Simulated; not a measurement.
## GeHF (SMILES [F][GeH]): the electronic atomisation energy, rung by rung

The species is GeHF (3 atoms), meant as a singlet with charge 0. SMILES: `[F][GeH]`. The coordinates come from a PBE0-D4/def2-TZVP relaxation.

```tsv
atom	x (Å)	y (Å)	z (Å)
F	0.6721	1.0126	0.4697
Ge	-0.6579	0.1952	-0.3356
H	-0.0252	-1.2727	-0.1474
```

Quantity: the electronic atomisation energy, in eV. The values are calculated. Electronic energies at fixed atoms, without zero-point motion or spin-orbit coupling.

```json
{"level": "PBE/STO-3G", "kind": "GGA", "program": "unnamed code", "value (eV)": "10.59", "less FCI/STO-3G": "+2.66", "CPU time (all runs)": "7.6 s"}
{"level": "BHLYP/STO-3G", "kind": "global hybrid", "program": "unnamed code", "value (eV)": "9.25", "less FCI/STO-3G": "+1.32", "CPU time (all runs)": "2.4 s"}
{"level": "PBE0/STO-3G", "kind": "global hybrid", "program": "unnamed code", "value (eV)": "9.82", "less FCI/STO-3G": "+1.89", "CPU time (all runs)": "4.8 s"}
{"level": "wB97M-V/STO-3G", "kind": "range-separated hybrid", "program": "unnamed code", "value (eV)": "10.36", "less FCI/STO-3G": "+2.43", "CPU time (all runs)": "38 s"}
{"level": "wB97X/STO-3G", "kind": "range-separated hybrid", "program": "unnamed code", "value (eV)": "9.63", "less FCI/STO-3G": "+1.70", "CPU time (all runs)": "18 s"}
{"level": "CCSD/STO-3G", "kind": "coupled cluster or CI", "program": "unnamed code", "value (eV)": "7.74", "less FCI/STO-3G": "-0.19", "CPU time (all runs)": "0.49 s"}
{"level": "CCSDTQ/STO-3G", "kind": "coupled cluster or CI", "program": "unnamed code", "value (eV)": "7.93", "less FCI/STO-3G": "0.00", "CPU time (all runs)": "50 s"}
{"level": "FCI/STO-3G", "kind": "exact in the basis", "program": "unnamed code", "value (eV)": "7.93", "less FCI/STO-3G": "0.00", "CPU time (all runs)": "1.1 s"}
```

FCI/STO-3G is exact within its basis and frozen core, so for wave-function methods in that basis the difference is their error; functionals converge differently with the basis, so for them it is only a difference. All-electron rows without a relativistic Hamiltonian named are non-relativistic. The values span 7.74 to 10.59 eV. Spin contamination of the reference (⟨S²⟩ at least 0.1 too high) touches PBE/STO-3G, PBE0/STO-3G, wB97M-V/STO-3G, wB97X/STO-3G. All rows use very small basis sets, so none should be taken for the real molecule's value. In the correlated wave-function rows the outer d shell of Ge is correlated, in sets not made for it. Times are those of the runs behind each value, whatever else they computed, on shared processors: orders of magnitude only.

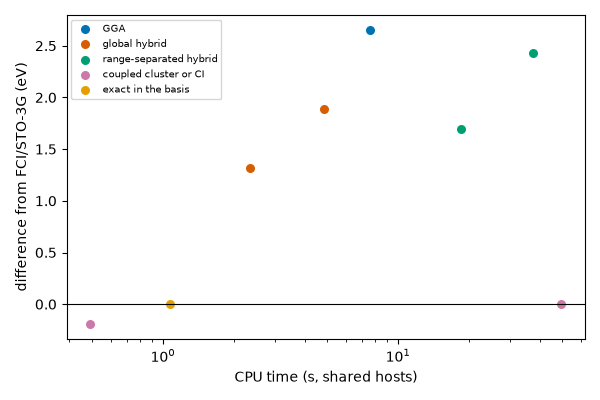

Difference from FCI/STO-3G against processor time, one point a level.

Hardware for the timed runs behind this: one thread of Arm Neoverse V1. The hosts were shared, and the program was a development build.
